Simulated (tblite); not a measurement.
**Energy and gradient calculation of C₂H₈OSn**

- system: C₂H₈OSn, multiplicity 3, SMILES [CH3][SnH]([CH3])[OH]
- method: GFN1-xTB, U-SCC (tblite 0.8.0)

The geometry is that of the parent species in another charge or spin state. The geometry comes from this level: PBE0-D4/def2-TZVP.

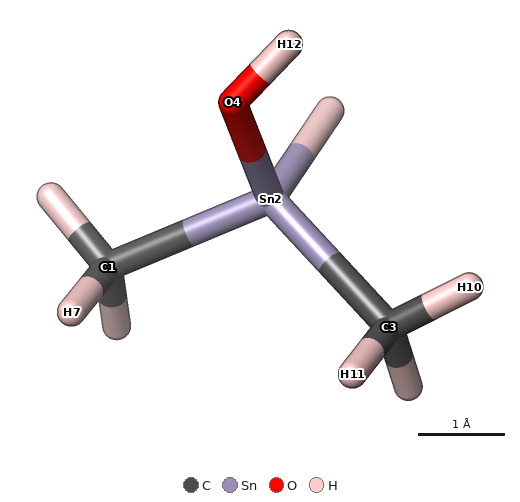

The structure (stick view, seen at a tilt; atoms are numbered from 1 in the order of the input). Sticks mark near contacts. Bond lengths as drawn: C–H 1.09 Å, C–Sn 2.13 to 2.14 Å, H–O 0.96 Å, H–Sn 1.72 Å and O–Sn 1.98 Å.

### Input file (job.py)
```python
# GFN1-xTB energy and gradient
import json
import numpy as np
from tblite.interface import Calculator

symbols = ["C", "Sn", "C", "O", "H", "H", "H", "H", "H", "H", "H", "H"]
numbers = np.array([6, 50, 6, 8, 1, 1, 1, 1, 1, 1, 1, 1])
positions = np.array([
    [-0.737300, 1.161600, -1.330200],
    [-0.473900, -0.166600, 0.310700],
    [1.517400, -0.173800, 1.086500],
    [-0.798900, -1.938100, -0.509600],
    [-1.759600, 1.088500, -1.700500],
    [-0.537700, 2.191200, -1.031000],
    [-0.050000, 0.883400, -2.129700],
    [-1.637800, 0.046600, 1.558200],
    [1.775800, 0.808400, 1.485200],
    [1.607000, -0.911900, 1.883800],
    [2.214500, -0.428400, 0.287800],
    [-1.042500, -2.616300, 0.122900],
]) / 0.52917721  # angstrom to bohr

calc = Calculator("GFN1-xTB", numbers, positions, charge=0, uhf=2)
calc.set("verbosity", 0)
calc.set("accuracy", 0.1)
calc.add("spin-polarization", 1.0)
result = calc.singlepoint()

print(f"Total energy: {result.get('energy'):.8f} Eh")
eps = np.atleast_2d(result.get("orbital-energies")) * 27.211386
occ = np.atleast_2d(result.get("orbital-occupations"))
filled = occ.sum(axis=0) if eps.shape[0] == 1 else occ[0]
homo = np.nonzero(filled > 0.5)[0].max()
print("  MO   occupation   energy/eV")
for i in range(max(0, homo - 4), min(eps.shape[1], homo + 5)):
    print(f"{i + 1:4d} {filled[i]:10.4f} {eps[0, i]:12.4f}")
mu = result.get("dipole") * 2.541746
print(f"dipole: {np.linalg.norm(mu):.4f} D, components " + " ".join(f"{c:.4f}" for c in mu))
q = result.get("charges")
g = result.get("gradient")
print("atom     charge      dE/dx        dE/dy        dE/dz   (Eh/bohr)")
for i, s in enumerate(symbols):
    print(f"{s:<2}{i + 1:<3} {q[i]:9.4f} {g[i, 0]:12.7f} {g[i, 1]:12.7f} {g[i, 2]:12.7f}")
print(f"gradient norm {np.linalg.norm(g):.6f} Eh/bohr")
out = {k: np.asarray(result.get(k)).tolist() for k in ("energy", "gradient", "charges", "dipole", "orbital-energies", "orbital-occupations")}
out.update(symbols=symbols, positions=(positions * 0.529177210903).tolist())
json.dump(out, open("results.json", "w"))
```

Run on 1 thread of Intel Xeon @ 2.50GHz (Skylake/Cascade Lake), 189 GiB of memory available, shared host.

Command:
```bash
python job.py
```

### Output
```
Total energy: -15.50841077 Eh
  MO   occupation   energy/eV
  10     1.0000     -13.4395
  11     1.0000     -13.3477
  12     1.0000     -12.5715
  13     1.0000     -12.3608
  14     1.0000      -6.4668
  15     0.0000      -4.9981
  16     0.0000      -4.5790
  17     0.0000      -3.6941
  18     0.0000      -2.8549
dipole: 3.2005 D, components 1.6511 2.1260 1.7313
atom     charge      dE/dx        dE/dy        dE/dz   (Eh/bohr)
C 1     -0.1028    0.0139677   -0.0621635    0.0811510
Sn2      0.4203    0.0230698    0.0151299   -0.0109782
C 3     -0.0879   -0.1097922   -0.0009985   -0.0425042
O 4     -0.6101    0.0118236    0.0380875    0.0038145
H 5      0.0451   -0.0033163    0.0043760   -0.0065220
H 6      0.0178   -0.0006157    0.0093873   -0.0041911
H 7      0.0308    0.0028821    0.0010494   -0.0085514
H 8     -0.1042    0.0332317   -0.0039833   -0.0322245
H 9      0.0200    0.0085944    0.0041049    0.0055399
H 10     0.0346    0.0095912   -0.0017858    0.0061776
H 11     0.0272    0.0107175   -0.0019979   -0.0020868
H 12     0.3092   -0.0001537   -0.0012060    0.0103751
gradient norm 0.172918 Eh/bohr
```

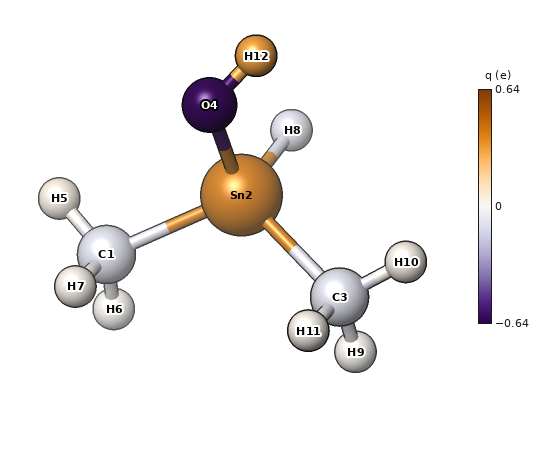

Mulliken charges, as the colour of each atom (ball-and-stick view, seen at a tilt; atoms are numbered from 1 in the order of the input). By element: C −0.10 to −0.09, Sn +0.42, O −0.61 and H −0.10 to +0.31 e.

### Key numbers

```csv
quantity,value
outcome,converged
total energy,−15.508411 hartree
basis functions,37
largest force,6.054 eV/Å
dipole moment,3.20 D
peak memory,0.067 GiB
```

Timing: the tblite run behind this (12 atoms in its input) needed 0.37 s on one thread of Intel Xeon at 2.5 GHz (Skylake/Cascade Lake). The machine was shared, so the time is rough.
